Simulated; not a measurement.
# Run report: CsPbF3, single-point calculation

CsPbF3 (Pm-3m, 5 atoms in the cell), computed with DFT PBE+D3(BJ), scalar-relativistic, plane waves, PAW, no spin polarisation.

Figures and captions count atoms from 1; the log counts them from 0 in places.

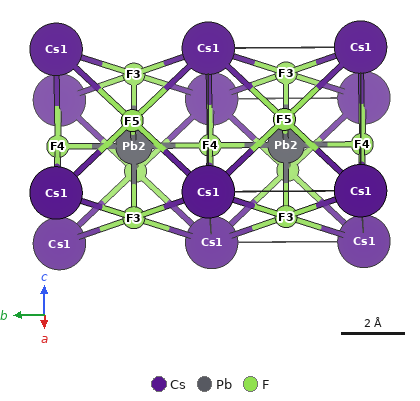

Fig. 1: The structure as given in the input (ball-and-stick view of the cell of the calculation, repeated 1 × 2 × 1, seen at an oblique angle; atoms are numbered from 1 in the order of the input).

### Summary

| quantity | value |
| --- | --- |
| outcome | converged |
| space group (tolerance 0.01 Å) | Pm-3m (221) |
| electrons treated | 44 |
| free energy | −20007.1545 eV |
| Fermi energy | 6.548 eV |
| gap on the k-point mesh | 2.87 eV |
| pressure | 0.09 GPa |
| largest force (length of the vector) | under 0.001 eV/Å |
| hardware | 2 threads of Intel Xeon @ 2.90GHz (Ice Lake), 192 GiB of memory available, shared host |
| wall time | 1.1 s (CPU time 2 s) |
| peak memory | 0.45 GiB |

### Notes

Spin–orbit coupling is left out, which matters for Pb.

### Input
```yaml
crystal:
  lattice:
    - [4.869401691, 0.0, 0.0]
    - [0.0, 4.869401691, 0.0]
    - [0.0, 0.0, 4.869401691]
  atoms:
    - { symbol: Cs, position: [0.0, 0.0, 0.0] }
    - { symbol: Pb, position: [0.5, 0.5, 0.5] }
    - { symbol: F, position: [0.5, 0.5, 0.0] }
    - { symbol: F, position: [0.5, 0.0, 0.5] }
    - { symbol: F, position: [0.0, 0.5, 0.5] }
basis:
  ecutwfc: 420
kpoints:
  mp_grid: { grid: [4, 4, 4] }
hamiltonian:
  xc: pbe
  dispersion: d3bj
scf:
  occupations: { method: gaussian, width: 0.05 }
output:
  forces: true
  stress: true
  eigenvalues: true
```

Run as:
```bash
dft run input.yaml --threads 2 --pin off --max-ram 5120MiB --backend cpu --events-out ev --progress --plain --runs-dir out
```

### Log
```
Engine: dft, x86_64-unknown-linux-gnu
Pseudopotentials: kind: paw
Pseudopotential: Cs, paw, valence charge 9, recommended cutoff 420 eV (normal), Cs.paw
Pseudopotential: Pb, paw, valence charge 14, recommended cutoff 420 eV (normal), Pb.paw
Pseudopotential: F, paw, valence charge 7, recommended cutoff 420 eV (normal), F.paw
Functional definition: PBE
  parameter kappa = 0.804
  parameter beta = 0.06672455060314922
  exchange = pbe_x(kappa = kappa, mu = beta*pi^2/3)
  correlation = pbe_c(beta = beta)
Crystal: 5 atoms, lattice volume = 115.459 Å³
Basis set: ecut = 420 eV, 2301 PW (Γ), exchange–correlation on 72×72×72 points (8 copies of the dense FFT grid, shifted against one another)
Bands: 27, of which v1, the nominal top of the filled ones, is band 22 counted from 1 (21 counted from 0)
Symmetry: 48 space group operations
Space group: Pm-3m (ITA 221), of the structure as read, at distance tolerance 4.9e-5 Å
k-points: 10 of 64
Non-local potential: Cs, projectors of the file, l = 0: 3, l = 1: 2, l = 2: 2, l = 3: 2
Non-local potential: Pb, projectors of the file, l = 0: 2, l = 1: 2, l = 2: 2, l = 3: 2
Non-local potential: F, projectors of the file, l = 0: 2, l = 1: 2, l = 2: 1
PAW form: soft (Blöchl's): semilocal exchange-correlation on the pseudo side does not see the compensation charge
PAW one-centre angular grid: Cs, 194 points (default); XC on 64 Gauss nodes
PAW one-centre angular grid: Pb, 590 points (default); XC on 64 Gauss nodes
PAW one-centre angular grid: F, 110 points (default); XC on 64 Gauss nodes
Initial density: superposition of atomic densities (neutral atoms: chi_scale 0, normalization atom), corrected by the library's trained network
Initial wavefunctions: pseudopotential atomic-orbital guess
Functional: x = pbe(κ = 0.804, μ = 0.2195149727645171), c = pbe(β = 0.06672455060314922)
SCF iter   1: F=—  HF=-20007.153034 eV  |F-HF|=—  |Δ(HF+E_count)|=         —  Δρ=1.06e-3  dr2=8.17e-4  ethr=1.77e-3  ⟨swp⟩=6.9  Hψ=1258  notcnv=0
preconditioner: auto → Resta (q_TF=auto, 2.323 Å⁻¹)  ε∞=3.2  [insulator: Δε(μ)=2.885 eV  Ē_g=15.607 eV  σ=0.050 eV  W_gap=1.00  n_scr=26 (ndim 8)  ℏωp=22.9 eV  f_vac=0.081  D(μ)=0.00/eV (n_scr^D=0)  ε∞_Penn≈3.2]
SCF iter   2: F=—  HF=-20007.154647 eV  |F-HF|=—  |Δ(HF+E_count)|=   1.61e-3  Δρ=6.47e-4  dr2=1.99e-4  ethr=1.86e-6  ⟨swp⟩=2.7  Hψ=617  notcnv=0
SCF iter   3: F=—  HF=-20007.154666 eV  |F-HF|=—  |Δ(HF+E_count)|=   1.90e-5  Δρ=2.71e-4  dr2=3.76e-5  ethr=4.53e-7  ⟨swp⟩=2.0  Hψ=385  notcnv=0  defer=1
SCF iter   4: F=—  HF=-20007.154515 eV  |F-HF|=—  |Δ(HF+E_count)|=   1.51e-4  Δρ=7.79e-5  dr2=3.79e-6  ethr=8.56e-8  ⟨swp⟩=2.0  Hψ=439  notcnv=0  defer=2
SCF iter   5: F=—  HF=-20007.154514 eV  |F-HF|=—  |Δ(HF+E_count)|=   6.63e-7  Δρ=9.20e-6  dr2=1.33e-7  ethr=8.61e-9  ⟨swp⟩=2.1  Hψ=465  notcnv=0  defer=2
SCF iter   6: F=-20007.154514 eV  HF=-20007.154514 eV  |F-HF|=2.63e-9  |Δ(HF+E_count)|=   5.26e-8  Δρ=3.56e-6  dr2=1.59e-8  ethr=2.27e-10  ⟨swp⟩=8.5  Hψ=1240  notcnv=0
SCF 1 converged in 6 iterations: F = -20007.154514 eV  dr2 = 1.59e-8
  greatest PAW one-centre occupation: 0.985 electrons in one spin orbital (limit 2), on the Pb atom at site 1 (counted from 0), in its partial waves of l = 2
```

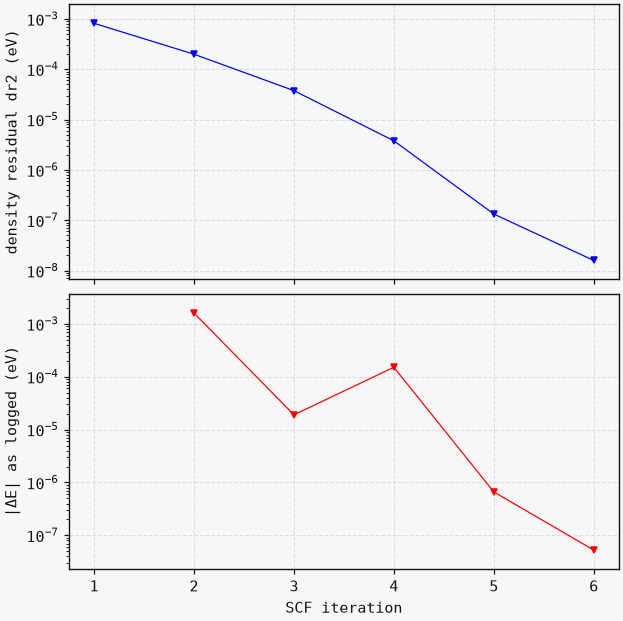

Fig. 2: Convergence of the self-consistent field: density residual dr2 and size of the energy change against the SCF iteration. The residual falls at every step.

```
SCF converged after 6 iterations
Free energy (F): -20007.154514 eV
Harris-Foulkes:  -20007.154514 eV  (|F-HF|=2.63e-9)
Internal energy: -20007.154514 eV  (E = F + TS)
E sigma→0 (E₀):  -20007.154514 eV
Fermi energy:    6.547718 eV
--- Per-component energies (eV) ---
  E_band       = -232.565532
  E_kinetic    = 1047.749488
  E_local      = -3651.117750  (includes V_loc(G=0)·N_el)
  E_nonlocal   = 600.439687
  E_hartree    = 1442.313015
  E_xc         = -636.816229
  E_vxc        = -568.190082  (∫ρ·V_xc dr)
  E_paw        = -16069.298378  (= ΣΔE_a)
  E_vpaw       = -546.085726  (= ΣTr[D̂ρ^β])
  E_aug_tail   = 0.006222  (compensation charges beyond the density's cutoff)
  E_ewald      = -2739.765159
  E_disp       = -0.665410  (pairwise vdW)
  E_smearing   = -0.000000  (= −TS)
  E_closure    = -0.000000  (closes the sum)
  Σ components = -20007.154514   (vs F -20007.154514, Δ=0.00e0)
--- Forces (eV/Å), atoms counted from 1 ---
  atom   1  Cs    -0.00000000     0.00000000    -0.00000000
  atom   2  Pb     0.00000000    -0.00000000    -0.00000000
  atom   3  F      0.00000000    -0.00000000     0.00000000
  atom   4  F      0.00000000    -0.00000000    -0.00000000
  atom   5  F      0.00000000     0.00000000    -0.00000000
  max |Σ_I F_I| component: 7.07e-29 eV/Å
--- Stress (GPa, compression-positive) ---
        0.088597       0.000000       0.000000
        0.000000       0.088597      -0.000000
        0.000000       0.000000       0.088597
  P = ⅓ Tr σ = 0.0886 GPa (0.886 kbar)
--- Band table (eV; the first three rows and the last of 10) ---
  k-point 0: bands = ["-17.1553", "-16.9930", "-16.9930", "-15.8138", "-10.7672", "-10.7672", "-10.7672", "-10.5333", "-10.5333", "-2.6808", "-2.6808", "-2.6808", "-0.6955", "0.1909", "0.1909", "0.1909", "1.7269", "1.7269", "1.7269", "1.8319", "1.8319", "1.8319", "9.7313", "10.0201", "10.0201", "11.4404", "11.4404"]
  k-point 1: bands = ["-17.1183", "-16.9925", "-16.9809", "-15.8229", "-10.7709", "-10.7709", "-10.7670", "-10.6424", "-10.5332", "-2.7691", "-2.6399", "-2.6399", "-1.5155", "0.1910", "0.1910", "1.2127", "1.6832", "1.7047", "1.7047", "1.7962", "1.7962", "2.2009", "9.2047", "10.3098", "10.8424", "10.8424", "10.8882"]
  k-point 2: bands = ["-17.0804", "-16.9921", "-16.9688", "-15.8319", "-10.7746", "-10.7746", "-10.7669", "-10.7518", "-10.5332", "-2.8675", "-2.5976", "-2.5976", "-1.8588", "0.1865", "0.1865", "1.3189", "1.6408", "1.6914", "1.6914", "1.7552", "1.7552", "3.2030", "8.3784", "10.5507", "10.5507", "10.6372", "12.2316"]
  k-point 9: bands = ["-16.9539", "-16.9539", "-16.9539", "-15.8286", "-10.8452", "-10.8452", "-10.7823", "-10.7823", "-10.7823", "-3.5647", "-2.8484", "-2.8484", "-2.8484", "1.5912", "1.5912", "1.5912", "1.6783", "1.6783", "1.9996", "1.9996", "1.9996", "5.1119", "7.9845", "7.9845", "7.9845", "13.2369", "13.2369"]
```
